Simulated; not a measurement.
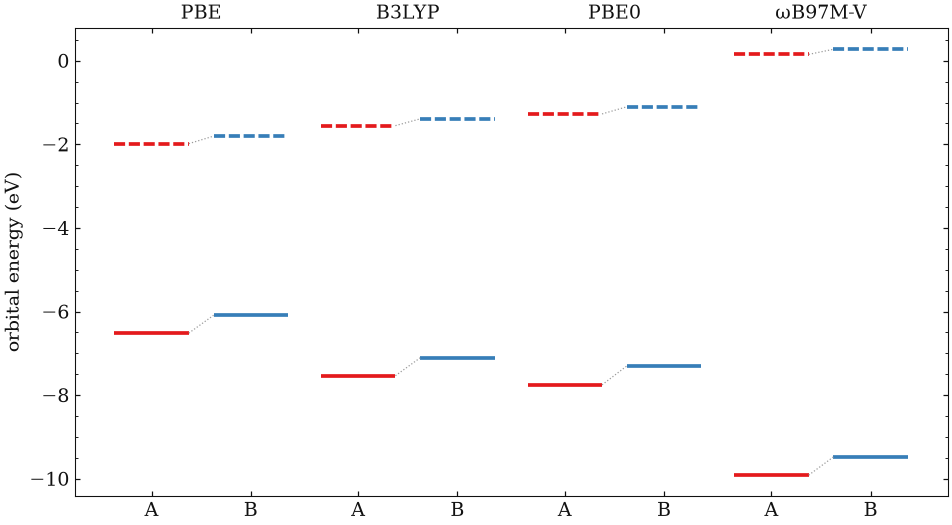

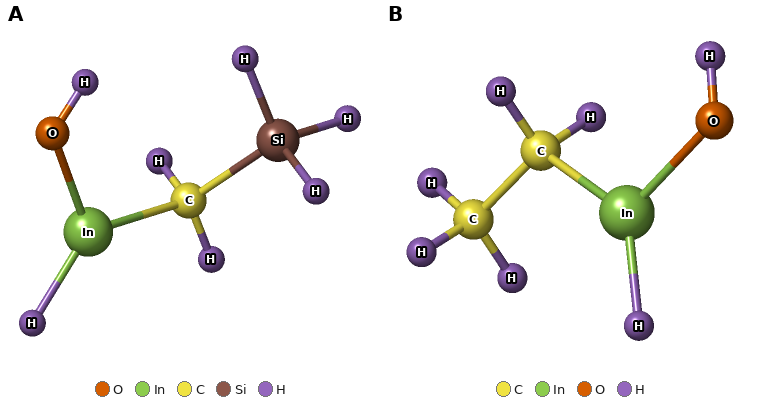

One change: A, CH₇InOSi (SMILES [OH][InH][CH2][SiH3]), becomes B, C₂H₇InO (SMILES C[CH2][InH][OH]). SiH₃ on C is replaced by CH₃. HOMO (solid) and LUMO (dashed) computed in def2-TZVPP at PBE0-D4/def2-TZVP geometries, both minima by their frequencies, gas phase. Empty levels above zero depend strongly on the basis.

What does the change do to HOMO and LUMO?

Answer. PBE: the HOMO rises by 0.43 eV, the LUMO rises by 0.18 eV, and the separation goes from 4.53 to 4.29 eV. B3LYP: the HOMO rises by 0.43 eV, the LUMO rises by 0.16 eV, and the separation goes from 5.98 to 5.72 eV. PBE0: the HOMO rises by 0.45 eV, the LUMO rises by 0.17 eV, and the separation goes from 6.48 to 6.20 eV. ωB97M-V: the HOMO rises by 0.44 eV, the LUMO rises by 0.12 eV, and the separation goes from 10.07 to 9.75 eV.

Do the functionals agree on the effect?

Answer. They agree on the direction for both levels; the HOMO shift lies between 0.43 and 0.45 eV and the LUMO shift between 0.12 and 0.18 eV, while the separations themselves differ by up to 5.5 eV between functionals.

Known limits of this run: core potentials past krypton; spin-orbit coupling is left out, and with In it can shift these values; one conformer of each flexible molecule.
